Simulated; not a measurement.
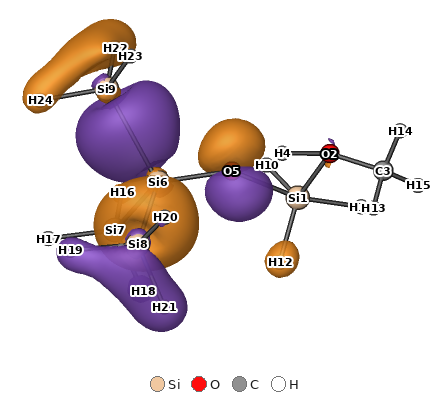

Figure 1: CH16O2Si5. One frontier orbital at ±0.1 Å⁻³ᐟ² (orange and purple are the two phases), seen from one side.

A transition-state structure; geometry: PBE0-D4/def2-TZVP.

These are results of RKS PBE0-D4/def2-TZVPP, not measurements.

```tsv
atom	x (Å)	y (Å)	z (Å)
Si	-1.0344	-0.0611	-2.0154
O	-2.3170	0.7137	-0.9976
C	-2.9721	1.9262	-1.3325
H	-1.5991	0.5777	-0.1506
O	-0.4902	-0.0709	-0.1150
Si	0.8359	-0.4793	0.7690
Si	2.3892	-1.6881	-0.5110
Si	1.9207	1.4351	1.5860
Si	0.2333	-1.8105	2.6039
H	-0.9297	-1.5403	-2.0373
H	-1.8583	0.1997	-3.2563
H	0.1931	0.7144	-2.3370
H	-2.3185	2.7828	-1.1521
H	-3.8748	2.0125	-0.7284
H	-3.2382	1.8876	-2.3894
H	1.8204	-2.9707	-1.0081
H	3.5509	-1.9966	0.3698
H	2.8790	-0.9030	-1.6772
H	3.0609	1.0376	2.4574
H	0.9830	2.2670	2.3932
H	2.4441	2.2806	0.4770
H	-0.4025	-3.0823	2.1624
H	-0.7259	-1.0941	3.4911
H	1.4501	-2.1379	3.3980
```

**Which orbital is it: HOMO or LUMO?**

The HOMO, at −7.24 eV. Its weight (Hirshfeld) is mainly on Si6 (about 25 %), Si9 (about 20 %), Si8 (about 20 %) and O5 (about 15 %).

Timing: the PBE0-D4/def2-TZVPP run behind this (24 atoms in its input) needed 2.5 s of wall time on one NVIDIA H100 GPU, with 4 threads of AMD EPYC 7R13. The host and GPU were shared, so the time is rough. The program was a development build.
